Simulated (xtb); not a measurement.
## Geometry relaxation, with input and output: WHO4 (charge −1) (part 1 of 2)

WHO4, charge −1, SMILES [O]=[W-](=[O])(=[O])[OH], computed with GFN2-xTB (xtb 6.7.1).

The geometry comes from this level: GFN2-xTB.

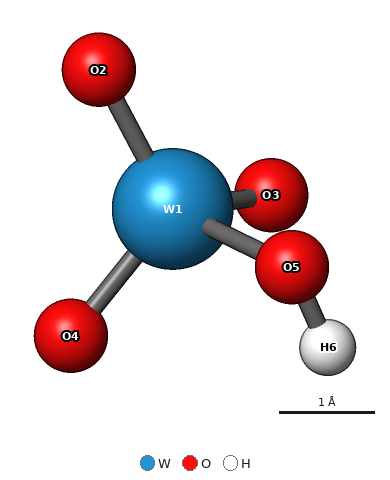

The input geometry (ball-and-stick view, seen at a tilt; atoms are numbered from 1 in the order of the input). Sticks mark near contacts. Bond lengths as drawn: H–O 0.97 Å and O–W 1.72 to 2.04 Å.

### Input file (start.xyz)
```
6
start
W      0.20018     0.34234     0.34718
O      0.17664     0.34228     2.06485
O      1.77692     0.22474    -0.33116
O     -0.68400     1.63447    -0.36636
O     -0.74455    -1.31268    -0.37280
H     -0.72519    -1.23115    -1.34171
```

Run on 1 thread of Arm Neoverse N1, 98 GiB of memory available, shared host.

Command:
```bash
xtb start.xyz -c -1 --ohess vtight --gfn2 > run.log
```

### The program's output
```
* xtb version 6.7.1
   ID    Z sym.   atoms
    1   74 W      1
    2    8 O      2-5
    3    1 H      6

           -------------------------------------------------
          |                Calculation Setup                |
           -------------------------------------------------

          program call               : xtb start.xyz -c -1 --ohess vtight --gfn2
          coordinate file            : start.xyz
          omp threads                :                     1

           -------------------------------------------------
          |                 G F N 2 - x T B                 |
           -------------------------------------------------

      * Hamiltonian:
        H0-scaling (s, p, d)           1.850000    2.230000    2.230000
        zeta-weighting                 0.500000
      * Dispersion:
        s8                             2.700000
        a1                             0.520000
        a2                             5.000000
        s9                             5.000000
      * Repulsion:
        kExp                           1.500000    1.000000
        rExp                           1.000000
      * Coulomb:
        alpha                          2.000000
        third order                    shell-resolved
        anisotropic                    true
        a3                             3.000000
        a5                             4.000000
        cn-shift                       1.200000
        cn-exp                         4.000000
        max-rad                        5.000000

          ...................................................
          :                      SETUP                      :
          :.................................................:
          :  # basis functions                  27          :
          :  # atomic orbitals                  26          :
          :  # shells                           12          :
          :  # electrons                        32          :
          :  max. iterations                   250          :
          :  Hamiltonian                  GFN2-xTB          :
          :  restarted?                      false          :
          :  GBSA solvation                  false          :
          :  PC potential                    false          :
          :  electronic temp.          300.0000000     K    :
          :  accuracy                    1.0000000          :
          :  -> integral cutoff          0.2500000E+02      :
          :  -> integral neglect         0.1000000E-07      :
          :  -> SCF convergence          0.1000000E-05 Eh   :
          :  -> wf. convergence          0.1000000E-03 e    :
          :  Broyden damping             0.4000000          :
          :  net charge                         -1          :
          :  unpaired electrons                  0          :
          ...................................................

 iter      E             dE          RMSdq      gap      omega  full diag
   1     -7.9919362 -0.799194E+01  0.273E+01    1.85       0.0  T
   2    -11.9572183 -0.396528E+01  0.292E+01   15.93       1.0  T
   3    -16.1034816 -0.414626E+01  0.204E+01   10.49       1.0  T
   4    -17.0488093 -0.945328E+00  0.172E+01    8.93       1.0  T
   5    -19.0683029 -0.201949E+01  0.918E+00    5.77       1.0  T
   6    -18.5922667  0.476036E+00  0.121E+01    3.10       1.0  T
   7    -18.7699310 -0.177664E+00  0.897E+00    3.45       1.0  T
   8    -19.5396138 -0.769683E+00  0.561E+00    4.97       1.0  T
   9    -18.1818467  0.135777E+01  0.110E+01    7.39       1.0  T
  10    -19.5541603 -0.137231E+01  0.141E+00    4.37       1.0  T
  11    -19.5839550 -0.297947E-01  0.150E+00    4.66       1.0  T
  12    -19.5759155  0.803944E-02  0.189E+00    4.86       1.0  T
  13    -19.5761602 -0.244668E-03  0.119E+00    4.84       1.0  T
  14    -19.5834763 -0.731607E-02  0.860E-01    4.77       1.0  T
  15    -19.5811519  0.232434E-02  0.111E+00    4.70       1.0  T
  16    -19.5854937 -0.434181E-02  0.599E-01    4.81       1.0  T
  17    -19.5848099  0.683846E-03  0.576E-01    4.84       1.0  T
  18    -19.5858080 -0.998105E-03  0.194E-01    4.84       1.0  T
  19    -19.5862470 -0.438977E-03  0.841E-02    4.78       1.0  T
  20    -19.5862994 -0.524004E-04  0.614E-02    4.79       1.0  T
  21    -19.5863201 -0.206860E-04  0.382E-02    4.79       1.1  T
  22    -19.5863224 -0.233220E-05  0.872E-03    4.79       4.7  T
  23    -19.5863230 -0.560044E-06  0.570E-04    4.79      71.6  T
  24    -19.5863230  0.163610E-08  0.644E-04    4.79      63.4  T

   *** convergence criteria satisfied after 24 iterations ***

         #    Occupation            Energy/Eh            Energy/eV
      -------------------------------------------------------------
         1        2.0000           -0.5781287             -15.7317
       ...           ...                  ...                  ...
        10        2.0000           -0.2471192              -6.7245
        11        2.0000           -0.2401356              -6.5344
        12        2.0000           -0.2276775              -6.1954
        13        2.0000           -0.2249266              -6.1206
        14        2.0000           -0.2123167              -5.7774
        15        2.0000           -0.2118255              -5.7641
        16        2.0000           -0.2041398              -5.5549 (HOMO)
        17                         -0.0279445              -0.7604 (LUMO)
        18                         -0.0224225              -0.6101
        19                         -0.0040707              -0.1108
        20                          0.0847736               2.3068
        21                          0.0877512               2.3878
       ...                                ...                  ...
        26                          0.7622078              20.7407
      -------------------------------------------------------------
                  HL-Gap            0.1761953 Eh            4.7945 eV
             Fermi-level           -0.1160421 Eh           -3.1577 eV

 SCC (total)                   0 d,  0 h,  0 min,  0.008 sec
 SCC setup                      ...        0 min,  0.000 sec (  1.417%)
 Dispersion                     ...        0 min,  0.000 sec (  0.451%)
 classical contributions        ...        0 min,  0.000 sec (  0.111%)
 integral evaluation            ...        0 min,  0.001 sec ( 10.278%)
 iterations                     ...        0 min,  0.006 sec ( 69.096%)
 molecular gradient             ...        0 min,  0.001 sec ( 16.868%)
 printout                       ...        0 min,  0.000 sec (  1.221%)

         :::::::::::::::::::::::::::::::::::::::::::::::::::::
         ::                     SUMMARY                     ::
         :::::::::::::::::::::::::::::::::::::::::::::::::::::
         :: total energy             -19.520676145271 Eh    ::
         :: gradient norm              0.000250755574 Eh/a0 ::
         :: HOMO-LUMO gap              4.794518042173 eV    ::
         ::.................................................::
         :: SCC energy               -19.586321854020 Eh    ::
         :: -> isotropic ES            0.194762142432 Eh    ::
         :: -> anisotropic ES          0.001089075784 Eh    ::
         :: -> anisotropic XC         -0.000762541751 Eh    ::
         :: -> dispersion             -0.004240890287 Eh    ::
         :: repulsion energy           0.065645708749 Eh    ::
         :: add. restraining           0.000000000000 Eh    ::
         :: total charge              -1.000000000000 e     ::
         :::::::::::::::::::::::::::::::::::::::::::::::::::::

      -----------------------------------------------------------
     |                   =====================                   |
     |                        A N C O P T                        |
     |                   =====================                   |
     |               Approximate Normal Coordinate               |
     |                Rational Function Optimizer                |
      -----------------------------------------------------------

          ...................................................
          :                      SETUP                      :
          :.................................................:
          :   optimization level         verytight          :
          :   max. optcycles                   200          :
          :   ANC micro-cycles                  20          :
          :   degrees of freedom                12          :
          :.................................................:
          :   RF solver                   davidson          :
          :   write xtbopt.log                true          :
          :   linear?                        false          :
          :   energy convergence         0.1000000E-06 Eh   :
          :   grad. convergence          0.2000000E-03 Eh/α :
          :   maximum RF displ.          1.0000000          :
          :   Hlow (freq-cutoff)         0.1000000E-01      :
          :   Hmax (freq-cutoff)         5.0000000          :
          :   S6 in model hess.         20.0000000          :
          ...................................................

generating ANC from exact Hessian ...
Using Lindh-Hessian (1995)
 Shifting diagonal of input Hessian by    1.4712175352048513E-003
 Lowest  eigenvalues of input Hessian
    0.000000    0.000000    0.000000    0.000000    0.000000    0.000000
    0.010000    0.014299    0.025415    0.030204    0.065442    0.088137
    0.090032    0.301308    0.717883    1.217893    1.297288    1.345199
 Highest eigenvalues
    0.090032    0.301308    0.717883    1.217893    1.297288    1.345199

........................................................................
.............................. CYCLE    1 ..............................
........................................................................

 iter      E             dE          RMSdq      gap      omega  full diag
   1    -19.5863230 -0.195863E+02  0.336E-04    4.79       0.0  T
   2    -19.5863230  0.170115E-08  0.111E-03    4.79      36.6  T
   3    -19.5863230 -0.189705E-08  0.113E-04    4.79     362.7  T
   4    -19.5863230 -0.377831E-10  0.620E-05    4.79     658.1  T
     SCC iter.                  ...        0 min,  0.001 sec
     gradient                   ...        0 min,  0.001 sec
 * total energy  :   -19.5206761 Eh     change       -0.2457806E-08 Eh
   gradient norm :     0.0002501 Eh/α   predicted     0.0000000E+00 (-100.00%)
   displ. norm   :     0.0066430 α      lambda       -0.4404833E-06
   maximum displ.:     0.0046311 α      in ANC's #2, #1, #3, ...

........................................................................
.............................. CYCLE    2 ..............................
........................................................................

 iter      E             dE          RMSdq      gap      omega  full diag
   1    -19.5863659 -0.195864E+02  0.291E-02    4.79       0.0  T
   2    -19.5863608  0.511881E-05  0.865E-02    4.79       1.0  T
   3    -19.5863664 -0.564435E-05  0.854E-03    4.79       4.8  T
   4    -19.5863663  0.170666E-06  0.154E-02    4.79       2.6  T
   5    -19.5863665 -0.222432E-06  0.374E-03    4.79      10.9  T
   6    -19.5863665  0.414239E-08  0.368E-03    4.79      11.1  T
   7    -19.5863665 -0.150357E-07  0.423E-04    4.79      96.5  T
   8    -19.5863665 -0.165620E-09  0.359E-04    4.79     113.6  T
     SCC iter.                  ...        0 min,  0.002 sec
     gradient                   ...        0 min,  0.001 sec
 * total energy  :   -19.5206762 Eh     change       -0.7869765E-07 Eh
   gradient norm :     0.0001447 Eh/α   predicted    -0.2204291E-06 ( 180.10%)
   displ. norm   :     0.0030167 α      lambda       -0.2243777E-06
   maximum displ.:     0.0022796 α      in ANC's #3, #2, #4, ...

   *** GEOMETRY OPTIMIZATION CONVERGED AFTER 2 ITERATIONS ***

------------------------------------------------------------------------
 total energy gain   :        -0.0000001 Eh       -0.0001 kcal/mol
 total RMSD          :         0.0027120 a0        0.0014 Å
 total power (kW/mol):        -0.0001065 (step)   -0.0261 (real)
------------------------------------------------------------------------

 ANCopt (total)                0 d,  0 h,  0 min,  0.008 sec
 optimizer setup                ...        0 min,  0.000 sec (  0.770%)
 model hessian                  ...        0 min,  0.000 sec (  1.694%)
 ANC generation                 ...        0 min,  0.000 sec (  0.927%)
 coordinate transformation      ...        0 min,  0.000 sec (  0.231%)
 single point calculation       ...        0 min,  0.007 sec ( 89.972%)
 optimization log               ...        0 min,  0.000 sec (  1.715%)
 hessian update                 ...        0 min,  0.000 sec (  0.082%)
 rational function              ...        0 min,  0.000 sec (  2.897%)

================
 final structure:
================
6
 xtb: 6.7.1 (unknown-commit)
W            0.20030660768730        0.34133735608606        0.34772360487454
O            0.17762522388925        0.34366261593173        2.06549208914772
O            1.77702768913039        0.22508669086212       -0.33046581300212
O           -0.68429933865301        1.63242016130426       -0.36681036650644
O           -0.74513960595396       -1.31238900208505       -0.37358349215348
H           -0.72552057609996       -1.23011782209912       -1.34235602236022

 Bond Distances (Angstroems)
 ---------------------------
W1-O2=1.7179         W1-O3=1.7203         W1-O4=1.7205         W1-O5=2.0369         O2-W1=1.7179         O3-W1=1.7203
O4-W1=1.7205         O5-W1=2.0369         O5-H6=0.9725         H6-O5=0.9725
 O  H  Rav=0.9725 sigma=0.0000  Rmin=0.9725  Rmax=0.9725     1
 W  O  Rav=1.7989 sigma=0.1374  Rmin=1.7179  Rmax=2.0369     4

 selected bond angles (degree)
 --------------------
O3-W1-O2=113.98                O4-W1-O2=114.05                O4-W1-O3=110.99                O5-W1-O2=110.43
O5-W1-O3=103.35                O5-W1-O4=102.92                H6-O5-W1=105.95

 selected dihedral angles (degree)
 ---------------------------------
H6-O5-W1-O2=177.80            H6-O5-W1-O3=300.08            H6-O5-W1-O4= 55.69
           -------------------------------------------------
          |                Final Singlepoint                |
           -------------------------------------------------
```

Cost: the xtb run behind this (6 atoms in its input) needed 0.2 s of wall time on one thread of Arm Neoverse N1. The machine was shared with other jobs.
